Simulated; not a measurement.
Run report: HF, geometry relaxation

- system: HF, SMILES F
- method: CCSD(T)/6-31G*, RHF

The geometry comes from this level: PBE0-D4/def2-TZVP. Figures and captions count atoms from 1; the log counts them from 0 in places.

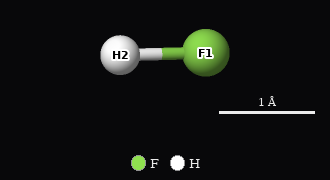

*The structure as given in the input (ball-and-stick view, seen at a tilt; atoms are numbered from 1 in the order of the input).*

Bond lengths as drawn: F–H 0.92 Å.

## Input file
```yaml
crystal:
  periodic: [false, false, false]
  atoms:
    - symbol: F
      position_ang: [-0.390000, 0.144600, -0.196400]
    - symbol: H
      position_ang: [0.390000, -0.144600, 0.196400]
basis:
  gaussian:
    orbitals: "6-31G*"
correlation:
  method: ccsd_t
accuracy: medium
scf:
  omitted_lower_state_checks: [cluster_reference, increment]
relax:
  f_tol: 0.002
```

Launched with:
```bash
dft run molecule.yaml --threads 1 --pin off --max-ram 3480MiB --events-out events.jsonl --progress --plain --runs-dir runs
```

## The program's output
```
The last accepted step is kept in runs//last_step.txt (removed where the run ends without a failure and the disk answers)
Functional definition: HF
  name "HF"
  exchange = exact_x
  correlation = 0
these checks for a lower state are left out or cut short: cluster_reference, increment
165 factors; integrals over basis functions are off by at most 3.8e-4 eV
mean field evaluation 1: about -2720.3273 eV, gradient 2.3e1 eV
mean field evaluation 2: about -2720.3273 eV, gradient 2.3e1 eV
mean field evaluation 4: about -2721.2094 eV, gradient 1.2e0 eV
mean field evaluation 8: about -2721.2151 eV, gradient 2.7e-3 eV
mean field -2721.21507482 eV, -100.0028094937 hartree, gradient 2.1e-6 eV, S^2 0.000000; 0 other end points of the search recorded, 0 dependent functions left out
1 core orbitals not correlated: weight in the atoms' cores, before any rotation towards them, 1.000 or more for the frozen orbitals, at most 0.000 for the correlated occupied ones
reference -2721.21507482 eV, -100.0028094937 hartree; 4, 4 occupied and 12, 12 virtual orbitals, 165 factors
second order -4.87482093 eV of doubles, -0.00000000 eV of singles
cycle   1  -4.90456747 eV  change   -3.0e-2 eV  update   3.1e-2
cycle   2  -4.97921009 eV  change   -7.5e-2 eV  update   7.8e-3
cycle   3  -4.99512000 eV  change   -1.6e-2 eV  update   2.8e-3
cycle   4  -4.99515998 eV  change   -4.0e-5 eV  update   4.7e-4
cycle   5  -4.99520165 eV  change   -4.2e-5 eV  update   1.3e-4
cycle   6  -4.99517672 eV  change    2.5e-5 eV  update   3.6e-5
cycle   7  -4.99515411 eV  change    2.3e-5 eV  update   7.3e-6
cycle   8  -4.99515511 eV  change   -1.0e-6 eV  update   1.2e-6
perturbative correction -0.04612512 eV, -0.0016950669 hartree
the calculation of the forces begins
relax step   1: F+E_penalty+E_count = -2726.25635505 eV  Δ(F+E_penalty+E_count) = +0.000e0 eV  max|allowed force component| = 7.745e-1 eV/Å  Δτ_max = 0.0000 Å  (34 SCF iters, accepted)
these checks for a lower state are left out or cut short: starts, cluster_reference, orbital_swaps, neighbouring_geometries, increment
165 factors; integrals over basis functions are off by at most 3.9e-4 eV
mean field evaluation 16: about -2721.2036 eV, gradient 1.5e-2 eV
mean field -2721.20359157 eV, -100.0023874922 hartree, gradient 2.0e-6 eV, S^2 0.000000; 0 other end points of the search recorded, 0 dependent functions left out
1 core orbitals not correlated: weight in the atoms' cores, before any rotation towards them, 1.000 or more for the frozen orbitals, at most 0.000 for the correlated occupied ones
reference -2721.20359157 eV, -100.0023874922 hartree; 4, 4 occupied and 12, 12 virtual orbitals, 165 factors
second order -4.89201981 eV of doubles, -0.00000000 eV of singles
cycle   1  -4.91998217 eV  change   -2.8e-2 eV  update   3.1e-2
cycle   2  -4.99614959 eV  change   -7.6e-2 eV  update   8.0e-3
cycle   3  -5.01255012 eV  change   -1.6e-2 eV  update   3.0e-3
cycle   4  -5.01255308 eV  change   -3.0e-6 eV  update   4.9e-4
cycle   5  -5.01259038 eV  change   -3.7e-5 eV  update   1.4e-4
cycle   6  -5.01256091 eV  change    2.9e-5 eV  update   3.8e-5
cycle   7  -5.01253671 eV  change    2.4e-5 eV  update   7.7e-6
cycle   8  -5.01253776 eV  change   -1.0e-6 eV  update   1.3e-6
perturbative correction -0.04679645 eV, -0.0017197378 hartree
the calculation of the forces begins
relax step   2: F+E_penalty+E_count = -2726.26292578 eV  Δ(F+E_penalty+E_count) = -6.571e-3 eV  max|allowed force component| = 1.576e-1 eV/Å  Δτ_max = 0.0060 Å  (30 SCF iters, accepted)
these checks for a lower state are left out or cut short: starts, cluster_reference, orbital_swaps, neighbouring_geometries, increment
165 factors; integrals over basis functions are off by at most 3.9e-4 eV
mean field -2721.19921142 eV, -100.0022265247 hartree, gradient 2.1e-6 eV, S^2 0.000000; 0 other end points of the search recorded, 0 dependent functions left out
1 core orbitals not correlated: weight in the atoms' cores, before any rotation towards them, 1.000 or more for the frozen orbitals, at most 0.000 for the correlated occupied ones
reference -2721.19921142 eV, -100.0022265247 hartree; 4, 4 occupied and 12, 12 virtual orbitals, 165 factors
second order -4.89646674 eV of doubles, -0.00000000 eV of singles
cycle   1  -4.92396312 eV  change   -2.7e-2 eV  update   3.1e-2
cycle   2  -5.00053417 eV  change   -7.7e-2 eV  update   8.1e-3
cycle   3  -5.01706528 eV  change   -1.7e-2 eV  update   3.0e-3
cycle   4  -5.01705865 eV  change    6.6e-6 eV  update   5.0e-4
cycle   5  -5.01709530 eV  change   -3.7e-5 eV  update   1.5e-4
cycle   6  -5.01706390 eV  change    3.1e-5 eV  update   3.9e-5
cycle   7  -5.01703966 eV  change    2.4e-5 eV  update   7.7e-6
cycle   8  -5.01704064 eV  change   -9.8e-7 eV  update   1.3e-6
perturbative correction -0.04697485 eV, -0.0017262937 hartree
the calculation of the forces begins
mean field evaluation 32: about -2721.1990 eV, gradient 1.5e-2 eV
relax step   3: F+E_penalty+E_count = -2726.26322691 eV  Δ(F+E_penalty+E_count) = -3.011e-4 eV  max|allowed force component| = 6.020e-3 eV/Å  Δτ_max = 0.0016 Å  (31 SCF iters, accepted)
these checks for a lower state are left out or cut short: starts, cluster_reference, orbital_swaps, neighbouring_geometries, increment
165 factors; integrals over basis functions are off by at most 3.9e-4 eV
mean field -2721.19898777 eV, -100.0022183055 hartree, gradient 6.6e-6 eV, S^2 0.000000; 0 other end points of the search recorded, 0 dependent functions left out
1 core orbitals not correlated: weight in the atoms' cores, before any rotation towards them, 1.000 or more for the frozen orbitals, at most 0.000 for the correlated occupied ones
reference -2721.19898777 eV, -100.0022183055 hartree; 4, 4 occupied and 12, 12 virtual orbitals, 165 factors
second order -4.89667944 eV of doubles, -0.00000000 eV of singles
cycle   1  -4.92415336 eV  change   -2.7e-2 eV  update   3.1e-2
cycle   2  -5.00074415 eV  change   -7.7e-2 eV  update   8.1e-3
cycle   3  -5.01728157 eV  change   -1.7e-2 eV  update   3.0e-3
cycle   4  -5.01727419 eV  change    7.4e-6 eV  update   5.0e-4
cycle   5  -5.01731109 eV  change   -3.7e-5 eV  update   1.5e-4
cycle   6  -5.01727987 eV  change    3.1e-5 eV  update   3.9e-5
cycle   7  -5.01725488 eV  change    2.5e-5 eV  update   7.8e-6
cycle   8  -5.01725612 eV  change   -1.2e-6 eV  update   1.3e-6
perturbative correction -0.04698342 eV, -0.0017266087 hartree
the calculation of the forces begins
relax step   4: F+E_penalty+E_count = -2726.26322730 eV  Δ(F+E_penalty+E_count) = -3.917e-7 eV  max|allowed force component| = 1.149e-3 eV/Å  Δτ_max = 0.0001 Å  (21 SCF iters, accepted)
these checks for a lower state are left out or cut short: cluster_reference, increment
165 factors; integrals over basis functions are off by at most 3.9e-4 eV
mean field -2721.19898777 eV, -100.0022183055 hartree, gradient 6.6e-6 eV, S^2 0.000000; 1 other end points of the search recorded, 0 dependent functions left out
1 core orbitals not correlated: weight in the atoms' cores, before any rotation towards them, 1.000 or more for the frozen orbitals, at most 0.000 for the correlated occupied ones
reference -2721.19898777 eV, -100.0022183055 hartree; 4, 4 occupied and 12, 12 virtual orbitals, 165 factors
second order -4.89667944 eV of doubles, -0.00000000 eV of singles
cycle   1  -4.92415336 eV  change   -2.7e-2 eV  update   3.1e-2
cycle   2  -5.00074415 eV  change   -7.7e-2 eV  update   8.1e-3
cycle   3  -5.01728157 eV  change   -1.7e-2 eV  update   3.0e-3
cycle   4  -5.01727419 eV  change    7.4e-6 eV  update   5.0e-4
cycle   5  -5.01731109 eV  change   -3.7e-5 eV  update   1.5e-4
cycle   6  -5.01727987 eV  change    3.1e-5 eV  update   3.9e-5
cycle   7  -5.01725488 eV  change    2.5e-5 eV  update   7.8e-6
cycle   8  -5.01725612 eV  change   -1.2e-6 eV  update   1.3e-6
```

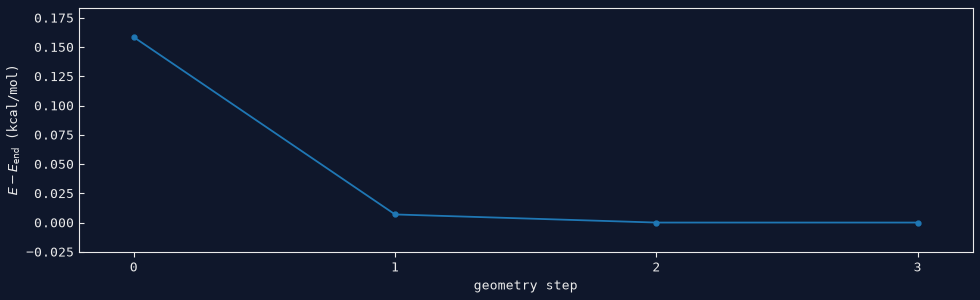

*Progress of the relaxation, step by step (the first geometry is step 0 here and step 1 in the log).*

The largest moves after the best rigid fit, 0.008 Å, are those of F1 and H2. Largest moves by element: F 0.008 Å, H 0.008 Å. Distances before and after: F1–H2 0.920 → 0.935 Å. The energy falls by 0.16 kcal/mol in 3 geometry steps. Largest force component: 0.77 eV/Å at the start, 0.0011 eV/Å at the end. (Atoms are counted from 1 in the order of the input.)

```
perturbative correction -0.04698342 eV, -0.0017266087 hartree
the calculation of the forces begins
Total energy: -2726.26322730 eV, -100.1883256756 hartree
Atom 0 at    -0.396508     0.147013    -0.199678 Å, force     0.001149    -0.000426     0.000579 eV/Å
Atom 1 at     0.396508    -0.147013     0.199678 Å, force    -0.001149     0.000426    -0.000578 eV/Å
Dipole moment:     0.340452    -0.126229     0.171448 e Å
Checks for a lower state left out: cluster_reference, increment
```

## Trajectory as extended XYZ (Å, eV, eV/Å), 4 frames, from step=1 to step=4
```
2
Properties=species:S:1:pos:R:3:forces:R:3 step=1 energy=-2726.25635
F    -0.3900    0.1446   -0.1964   -0.7745   0.2872  -0.3900
H     0.3900   -0.1446    0.1964    0.7745  -0.2872   0.3900
2
Properties=species:S:1:pos:R:3:forces:R:3 step=2 energy=-2726.26293
F    -0.3951    0.1465   -0.1990   -0.1576   0.0584  -0.0793
H     0.3951   -0.1465    0.1990    0.1576  -0.0584   0.0793
2
Properties=species:S:1:pos:R:3:forces:R:3 step=3 energy=-2726.26323
F    -0.3964    0.1470   -0.1996   -0.0060   0.0022  -0.0030
H     0.3964   -0.1470    0.1996    0.0060  -0.0022   0.0030
2
Properties=species:S:1:pos:R:3:forces:R:3 step=4 energy=-2726.26323
F    -0.3965    0.1470   -0.1997    0.0011  -0.0004   0.0006
H     0.3965   -0.1470    0.1997   -0.0011   0.0004  -0.0006
```

## Summary

| quantity | value |
| --- | --- |
| outcome | converged |
| total energy | −100.188326 hartree |
| SCF energy | −100.002218 hartree |
| MP2 energy | −100.182168 hartree |
| CCSD energy | −100.186599 hartree |
| correlation energy | −0.186107 hartree |
| (T) correction | −0.001727 hartree |
| basis functions | 17 |
| largest force | 0.001 eV/Å |
| T1 diagnostic | 0.006 |
| SCF solution under orbital rotations | stable |
| hardware | 1 thread of AMD EPYC (Zen 3), 16 GiB of memory available, shared host |
| wall time | 0.91 s |
| peak memory | 0.093 GiB |
